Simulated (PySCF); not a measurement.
**RuOH₂: relaxation and vibrations of the singlet**

Aim: relax RuOH₂ as a singlet from a PBE0 minimum start, check by its vibrations whether the end is a minimum, and collect its spectrum and constants.

Computed with PySCF 2.14.0. Level: PBE0, basis Ru def2-TZVP with ECP28, O def2-TZVP, H def2-TZVP, scalar-relativistic core potentials, no spin–orbit coupling, density fitting.

### 1 The starting structure

4 atoms, charge 0, spin multiplicity 1.

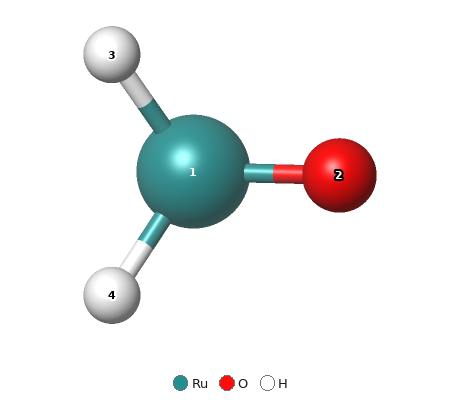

The starting geometry (ruthenium teal, oxygen red, hydrogen white); atoms are numbered from 1 in the order of the file.

```xyz
4
charge 0 multiplicity 1
Ru    0.0000   -0.0578   -0.1962
O     0.0000    0.3124    1.3776
H     1.2711    0.4422   -1.0150
H    -1.2711    0.4422   -1.0150
```

### 2 The SCF at the typed geometry

One driver script runs all steps and calls PySCF; scf.py shows how it sets up the SCF of each step. The optimiser is the driver's own. After this first run the driver tries any further starts and a stability analysis.

scf.py

```python
from pyscf import gto, scf, dft
mol = gto.M(atom='''
Ru     0.000000    -0.057782    -0.196154
O      0.000000     0.312411     1.377610
H      1.271068     0.442180    -1.014975
H     -1.271068     0.442180    -1.014975''',
    basis={'Ru': 'def2-TZVP', 'O': 'def2-TZVP', 'H': 'def2-TZVP'},
    ecp={'Ru': 'def2-TZVP'},
    charge=0, spin=0)
mf = dft.RKS(mol, xc='PBE0')
mf.grids.atom_grid = (50, 194)
aux = {'Ru': 'def2-universal-JKFIT', 'O': 'def2-universal-JKFIT', 'H': 'def2-universal-JKFIT'}
mf = mf.density_fit(auxbasis=aux)
mf.conv_tol = 1e-08
mf.diis_space = 10
mf.max_cycle = 60
mf.init_guess = 'minao'
mf.verbose = 4
mf.kernel()
```

Started as:

```
$ OMP_NUM_THREADS=2 python axn.py task.json out
```

The program printed:

```text
init E= -163.329530589811
  HOMO = -0.607486735149551  LUMO = -0.560337813665075  gap/eV = 1.28299
cycle= 1 E= -170.778782926389  delta_E= -7.45  |g|= 1.34  |ddm|= 4.12
  HOMO = 0.00904171997997318  LUMO = 0.0160305401344023  gap/eV = 0.19018
cycle= 2 E= -168.302366884658  delta_E= 2.48  |g|= 3.19  |ddm|= 5.03
  HOMO = -0.283613782201446  LUMO = -0.190386332144016  gap/eV = 2.53685
cycle= 3 E= -171.053980134206  delta_E= -2.75  |g|= 0.807  |ddm|= 4.82
  HOMO = -0.261666780576343  LUMO = -0.176514172388522  gap/eV = 2.31712
cycle= 4 E= -171.070241503156  delta_E= -0.0163  |g|= 0.749  |ddm|= 0.63
  HOMO = -0.249933988996169  LUMO = -0.140800822058825  gap/eV = 2.96966
cycle= 5 E= -171.176305448895  delta_E= -0.106  |g|= 0.0403  |ddm|= 0.368
  HOMO = -0.256298855614885  LUMO = -0.141666114806288  gap/eV = 3.11932
cycle= 6 E= -171.176628264703  delta_E= -0.000323  |g|= 0.028  |ddm|= 0.0532
  HOMO = -0.258339332116102  LUMO = -0.143574126153222  gap/eV = 3.12292
cycle= 7 E= -171.176848120612  delta_E= -0.00022  |g|= 0.00916  |ddm|= 0.0243
  HOMO = -0.259115642447808  LUMO = -0.144274487994739  gap/eV = 3.12499
cycle= 8 E= -171.176906382265  delta_E= -5.83e-05  |g|= 0.00422  |ddm|= 0.0216
  HOMO = -0.259159647060475  LUMO = -0.144307990903798  gap/eV = 3.12527
cycle= 9 E= -171.176924261694  delta_E= -1.79e-05  |g|= 0.00142  |ddm|= 0.0135
  HOMO = -0.259081077712023  LUMO = -0.144253792534315  gap/eV = 3.12461
cycle= 10 E= -171.176927716799  delta_E= -3.46e-06  |g|= 0.00103  |ddm|= 0.00671
  HOMO = -0.259011731314886  LUMO = -0.144228107344279  gap/eV = 3.12342
cycle= 11 E= -171.176928522233  delta_E= -8.05e-07  |g|= 0.000205  |ddm|= 0.00363
  HOMO = -0.259001903853215  LUMO = -0.144233228719965  gap/eV = 3.12301
cycle= 12 E= -171.176928548785  delta_E= -2.66e-08  |g|= 3.97e-05  |ddm|= 0.000632
  HOMO = -0.259001019400385  LUMO = -0.144237078954575  gap/eV = 3.12289
cycle= 13 E= -171.176928550339  delta_E= -1.55e-09  |g|= 1.23e-05  |ddm|= 0.000107
  HOMO = -0.259001614710788  LUMO = -0.144238897920708  gap/eV = 3.12285
Extra cycle  E= -171.176928550238  delta_E= 1.01e-10  |g|= 3.27e-05  |ddm|= 3.1e-05
converged SCF energy = -171.176928550238
```

This step, with its further starts and checks, needed 3.7 s of wall time on 2 threads of Arm Neoverse N1, shared host.

No lower closed-shell solution turned up in the test of internal stability.

### 3 Relaxing the singlet from the PBE0 minimum start

The program finds Cs symmetry in the start, which this walk keeps.

scf.py, as its differences from that of step 2:

```diff
@@ -17 +16,0 @@
-mf.init_guess = 'minao'
```

Steps of the walk:

```
step  energy (Eh)  change (kJ/mol)  largest symmetric gradient (Eh/bohr)
   0  -171.176929             0.00                               0.00006
```

The walk took 1.9 s.

Positions (Å) and forces (eV/Å) along the way:

```
step 0
Ru   0.000  -0.058  -0.196   0.000   0.003   0.002
O    0.000   0.312   1.378   0.000  -0.002  -0.001
H    1.271   0.442  -1.015  -0.001  -0.001  -0.001
H   -1.271   0.442  -1.015   0.001  -0.001  -0.001
```

It settles in Cs symmetry, 0.0 kJ/mol below the start, after 0 steps: Ru–H 1.592 Å (×2), Ru–O 1.617 Å; H–Ru–H 105.9°, H–Ru–O 115.4° (×2).

### 4 Frequencies

The point is checked on the finer grid, and tightened if its gradient asks for it. The Hessian and the dipole derivatives come from central differences of analytic gradients, with steps of 0.02 bohr.

scf.py, as its differences from that of step 3:

```diff
@@ -3,4 +3,4 @@
-Ru     0.000000    -0.057782    -0.196154
-O      0.000000     0.312411     1.377610
-H      1.271068     0.442180    -1.014975
-H     -1.271068     0.442180    -1.014975''',
+Ru     0.000000    -0.057598    -0.196082
+O      0.000000     0.312329     1.377682
+H      1.271063     0.442129    -1.015047
+H     -1.271063     0.442129    -1.015047''',
@@ -11 +11 @@
-mf.grids.atom_grid = (50, 194)
+mf.grids.atom_grid = (75, 302)
@@ -14 +14 @@
-mf.conv_tol = 1e-08
+mf.conv_tol = 1e-10
```

The driver hands on the density of the step before, so the log starts near convergence.

Log of the central SCF (cycles and frontier levels):

```text
init E= -171.176933823361
  HOMO = -0.259024285326627  LUMO = -0.144234268713593  gap/eV = 3.12360
cycle= 1 E= -171.176933823263  delta_E= 9.83e-11  |g|= 2.48e-05  |ddm|= 1.56e-05
  HOMO = -0.259023806503851  LUMO = -0.144234970524607  gap/eV = 3.12356
cycle= 2 E= -171.176933821776  delta_E= 1.49e-09  |g|= 9.45e-05  |ddm|= 4.81e-05
  HOMO = -0.259024933101291  LUMO = -0.1442351610822  gap/eV = 3.12359
cycle= 3 E= -171.176933823374  delta_E= -1.6e-09  |g|= 4.55e-06  |ddm|= 3.84e-05
  HOMO = -0.259024405314269  LUMO = -0.144234657631458  gap/eV = 3.12359
cycle= 4 E= -171.176933823377  delta_E= -3.81e-12  |g|= 4.92e-07  |ddm|= 3.26e-06
  HOMO = -0.259024439442088  LUMO = -0.144234712581092  gap/eV = 3.12359
Extra cycle  E= -171.176933823379  delta_E= -1.88e-12  |g|= 5.39e-07  |ddm|= 1.79e-06
converged SCF energy = -171.176933823379
```

The whole step took 48 s.

Geometry: Cs; Ru–H 1.592 Å (×2), Ru–O 1.617 Å; H–Ru–H 105.9°, H–Ru–O 115.4° (×2).

Harmonic modes (main isotopes):

```csv
symmetry,ω (cm⁻¹),IR (km/mol),type
a',478,70.1,bend
a'',680,22.2,bend
a',727,63.8,bend
a',1070,145,stretch
a'',2069,105,stretch
a',2098,60.9,stretch
```

Every mode is real; the point is a minimum.

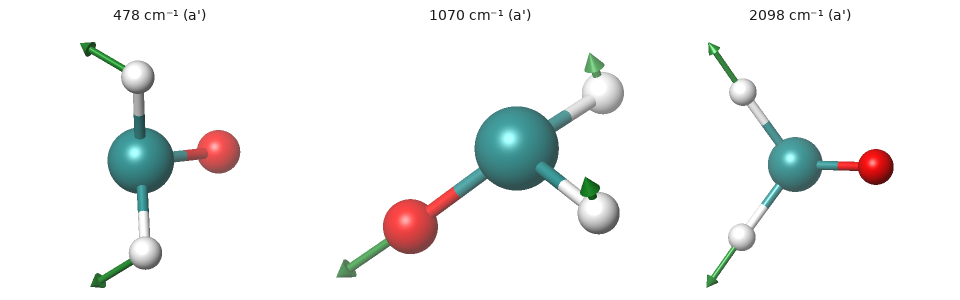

How the atoms move in 3 of the modes.

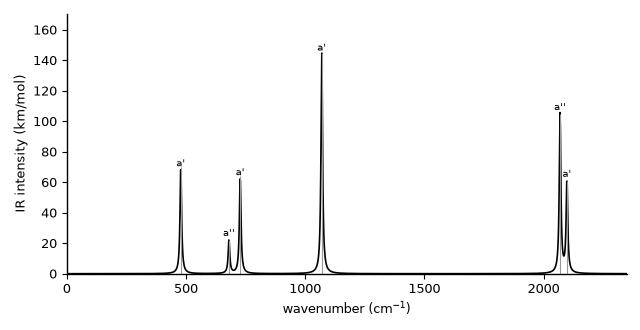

The harmonic infrared spectrum (widths in cm⁻¹). Lines are broadened to a width of 8 cm⁻¹ (Lorentzian).

Constants and moments:

* Dipole moment: 2.18 D
* Highest occupied level: -7.05 eV
* Lowest empty level: -3.92 eV
* Rotational constants: 4.095, 0.4362, 0.4107 cm⁻¹
* Zero-point energy: 42.6 kJ/mol
* Principal polarisabilities: 32.9, 41.3, 46.2 bohr³
* Atomisation energy without zero-point energy: 950 kJ/mol
* Principal traceless quadrupole moments about the centre of mass: -1.83, -0.56, 2.39 D Å
* Entropy at 298.15 K and 1 bar: 259.4 J/(mol K)
* Heat capacity Cp at 298.15 K: 46.9 J/(mol K)
* Enthalpy at 298.15 K above 0 K: 11.21 kJ/mol
* Rotational symmetry number: 1

Populations by atom (charges in e):

```tsv
atom	Mulliken	Löwdin	polar tensor	Mayer order to Ru1
Ru1	0.53	0.24	1.13	–
O2	-0.48	-0.19	-0.72	2.04
H3,4	-0.03	-0.03	-0.21	0.93
```

Outer orbital energies (eV). occupied: -27.06, -12.65, -12.42, -12.04, -10.10, -9.81, -7.43, -7.05; empty: -3.92, -2.34, -1.57, -0.25.

Mulliken populations on Ru1 (outside its core potential): s 2.59, p 6.33, d 6.52, f 0.02.

### 5 A spin-polarised start

A stability analysis found the closed shell of the lowest minimum unstable towards spin polarisation, so the unrestricted solution is followed.

The program finds Cs symmetry in the start, which may break. Threshold on the gradient: 0.0003 Eh/bohr, with a further test on the energy change.

scf.py, as its differences from that of step 4:

```diff
@@ -3,4 +3,4 @@
-Ru     0.000000    -0.057598    -0.196082
-O      0.000000     0.312329     1.377682
-H      1.271063     0.442129    -1.015047
-H     -1.271063     0.442129    -1.015047''',
+Ru     0.000000    -0.057743    -0.196151
+O      0.000000     0.312184     1.377613
+H      1.271063     0.441984    -1.015116
+H     -1.271063     0.441984    -1.015116''',
@@ -10,2 +10,2 @@
-mf = dft.RKS(mol, xc='PBE0')
-mf.grids.atom_grid = (75, 302)
+mf = dft.UKS(mol, xc='PBE0')
+mf.grids.atom_grid = (50, 194)
@@ -14 +14 @@
-mf.conv_tol = 1e-10
+mf.conv_tol = 1e-08
```

The optimiser's trace:

```csv
step,energy (Eh),change (kJ/mol),largest gradient (Eh/bohr)
0,-171.183163,0.00,0.02016
1,-171.187158,-10.49,0.00684
2,-171.188066,-12.87,0.02462
3,-171.189358,-16.26,0.00607
4,-171.189776,-17.36,0.00288
5,-171.189989,-17.92,0.00099
6,-171.189997,-17.94,0.00059
7,-171.190000,-17.95,0.00015
8,-171.190001,-17.95,0.00003
```

The walk took 31 s.

Positions (Å) and forces (eV/Å) along the way:

```
step 0
Ru   0.000  -0.058  -0.196   0.000  -1.036  -0.609
O    0.000   0.312   1.378   0.000   0.448   0.627
H    1.271   0.442  -1.015  -0.047   0.294  -0.009
H   -1.271   0.442  -1.015   0.047   0.294  -0.009
step 1
Ru   0.000  -0.159  -0.199   0.000  -0.275  -0.132
O    0.000   0.348   1.361   0.000   0.135  -0.063
H    1.230   0.474  -1.005  -0.351   0.070   0.098
H   -1.230   0.474  -1.005   0.352   0.070   0.098
step 4
Ru   0.000  -0.254  -0.188   0.000   0.018  -0.101
O    0.000   0.379   1.335   0.000   0.023   0.049
H    1.123   0.507  -0.998  -0.148  -0.021   0.026
H   -1.123   0.507  -0.998   0.148  -0.021   0.026
step 8
Ru   0.000  -0.275  -0.176   0.000   0.001  -0.001
O    0.000   0.382   1.340   0.000  -0.002   0.002
H    1.074   0.516  -1.006   0.001   0.000   0.000
H   -1.074   0.516  -1.006  -0.001   0.000   0.000
```

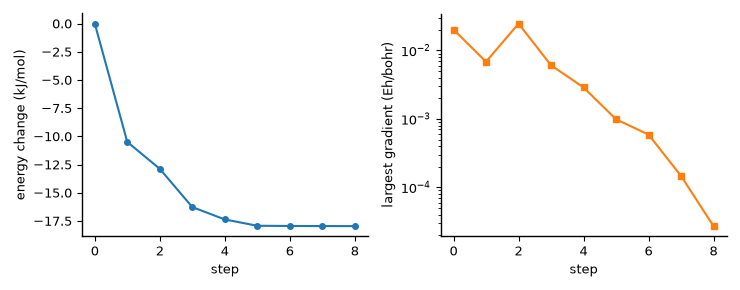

How energy and gradient fall.

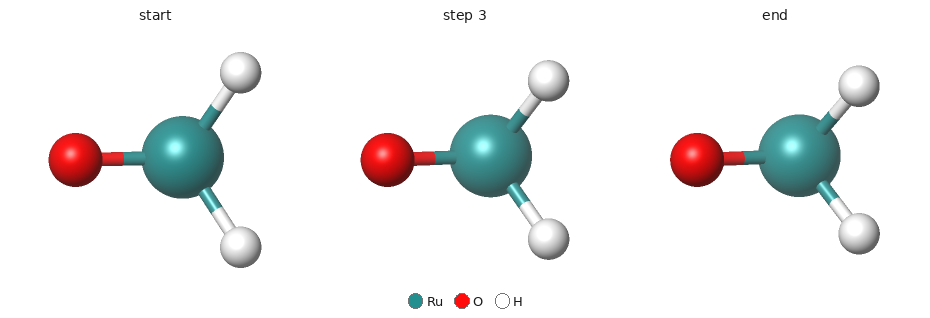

Start and end of the relaxation, with a step between.

End point (Cs, 8 steps, 18.0 kJ/mol gained): Ru–H 1.571 Å (×2), Ru–O 1.652 Å; H–Ru–H 86.3°, H–Ru–O 106.5° (×2).

### 6 Vibrations and properties at this point

As before: finer grid, then central differences.

scf.py, as its differences from that of step 5:

```diff
@@ -3,4 +3,4 @@
-Ru     0.000000    -0.057743    -0.196151
-O      0.000000     0.312184     1.377613
-H      1.271063     0.441984    -1.015116
-H     -1.271063     0.441984    -1.015116''',
+Ru     0.000001    -0.100854    -0.188284
+O     -0.000005     0.555663     1.327830
+H      1.074214     0.689423    -1.017792
+H     -1.074215     0.689416    -1.017796''',
@@ -11 +11 @@
-mf.grids.atom_grid = (50, 194)
+mf.grids.atom_grid = (75, 302)
@@ -14 +14 @@
-mf.conv_tol = 1e-08
+mf.conv_tol = 1e-10
```

Log of the central SCF (cycles and frontier levels):

```text
init E= -171.18997441825
[... the frontier-level lines of each cycle are left out ...]
cycle= 1 E= -171.189974417926  delta_E= 3.25e-10  |g|= 3.19e-05  |ddm|= 2.59e-05
cycle= 2 E= -171.189974414974  delta_E= 2.95e-09  |g|= 9.38e-05  |ddm|= 5.95e-05
cycle= 3 E= -171.189974418166  delta_E= -3.19e-09  |g|= 2.19e-05  |ddm|= 4.45e-05
cycle= 4 E= -171.18997441834  delta_E= -1.74e-10  |g|= 4.14e-07  |ddm|= 1.15e-05
cycle= 5 E= -171.189974418341  delta_E= -1.39e-12  |g|= 3e-07  |ddm|= 1.45e-06
Extra cycle  E= -171.189974418341  delta_E= 2.84e-13  |g|= 2.63e-07  |ddm|= 8.88e-07
converged SCF energy = -171.189974418341  <S^2> = 0.98293382  2S+1 = 2.2207511
```

The whole step needed 2.2 min of wall time on 2 threads of Arm Neoverse N1, shared host.

Geometry: Cs; Ru–H 1.571 Å (×2), Ru–O 1.652 Å; H–Ru–H 86.3°, H–Ru–O 106.5° (×2).

Harmonic modes (main isotopes):

```csv
ω (cm⁻¹),IR (km/mol),μ (u),type
503,60.3,1.12,bend
605,1.6,1.08,bend
661,4.9,1.02,bend
1015,102,13.37,stretch
2135,50.3,1.02,stretch
2182,40.1,1.02,stretch
```

All wavenumbers are real: a minimum.

The SCF density has lower symmetry than the nuclear frame, so the modes carry no labels.

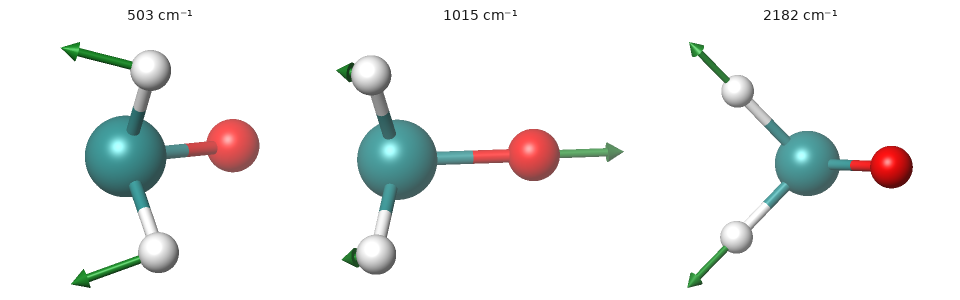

Displacements of 3 of the modes, as arrows (one member where a mode is degenerate).

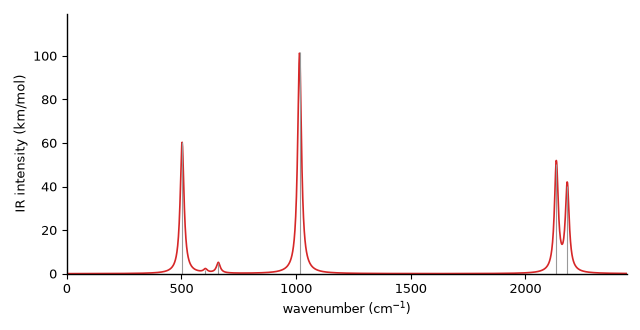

The harmonic infrared spectrum (widths in cm⁻¹). Lines are broadened to a width of 20 cm⁻¹ (Lorentzian).

Properties at this point:

| Property | Result |
| --- | --- |
| Dipole moment | 2.95 D |
| Highest occupied level | -6.94 eV |
| Lowest empty level | -3.20 eV |
| Rotational constants | 3.765, 0.4128, 0.4111 cm⁻¹ |
| Zero-point energy | 42.5 kJ/mol |
| Principal polarisabilities | 35.4, 39.3, 44.2 bohr³ |
| Atomisation energy without zero-point energy | 984 kJ/mol |
| Principal traceless quadrupole moments about the centre of mass | -1.99, 0.39, 1.59 D Å |
| Entropy at 298.15 K and 1 bar | 260.6 J/(mol K) |
| Heat capacity Cp at 298.15 K | 48.1 J/(mol K) |
| Enthalpy at 298.15 K above 0 K | 11.34 kJ/mol |
| Rotational symmetry number | 1 |
| Spin squared ⟨S²⟩ | 0.983 |

Populations by atom (charges in e):

```csv
atom,Mulliken,Löwdin,polar tensor,spin (Mulliken),Mayer order to Ru1
Ru1,0.49,0.21,0.91,0.00,–
O2,-0.51,-0.23,-0.65,0.00,1.99
H3,0.01,0.01,-0.13,0.01,0.93
H4,0.01,0.01,-0.13,-0.01,0.93
```

Mulliken populations on Ru1 (outside its core potential): s 2.55, p 6.34, d 6.60, f 0.02.

### 7 All stationary points

| spin | group | bonds | imaginary modes (cm⁻¹) | ΔE (kJ/mol) | with zero-point energy |
| --- | --- | --- | --- | --- | --- |
| broken-symmetry (Ms = 0) | Cs (density of lower symmetry) | Ru–H 1.571 Å (×2), Ru–O 1.652 Å | none | 0.0 | 0.0 |
| singlet | Cs | Ru–H 1.592 Å (×2), Ru–O 1.617 Å | none | 34.2 | 34.4 |

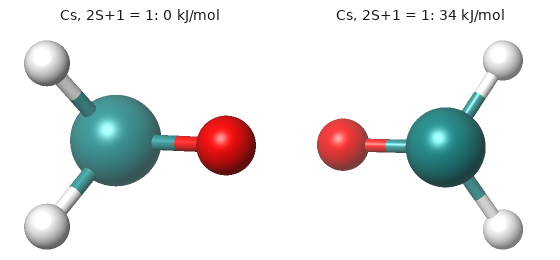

The points, lowest first (ruthenium teal, oxygen red, hydrogen white).

### 8 Outcome

```
                                          quantity                                                              value
                                           minimum                                       broken-symmetry (Ms = 0), Cs
                                          geometry  Ru–H 1.571 Å (×2), Ru–O 1.652 Å; H–Ru–H 86.3°, H–Ru–O 106.5° (×2)
                                wavenumbers (cm⁻¹)                                    503, 605, 661, 1015, 2135, 2182
                                     dipole moment                                                             2.95 D
highest occupied, lowest empty level (either spin)                                                    -6.94, -3.20 eV
                        polar-tensor charge of Ru1                                                            +0.91 e
                                 zero-point energy                                                        42.5 kJ/mol
                               entropy at 298.15 K                                                    260.6 J/(mol K)
         atomisation energy (no zero-point energy)                                                         984 kJ/mol
                                              ⟨S²⟩                                                              0.983
```

The PBE0 minimum start keeps its Cs symmetry and ends in a minimum. The determinant is spin-contaminated (⟨S²⟩ = 0.98 against 0.00), so it is no pure spin state. The strongest infrared band lies at 1015 cm⁻¹ (stretch). Other starts or spin states, not run here, may lie lower. The determinant is spin-contaminated (⟨S²⟩ = 0.98, pure value 0.00). The SCF density has lower symmetry than the nuclear frame.

The search up to here took 3.7 min.
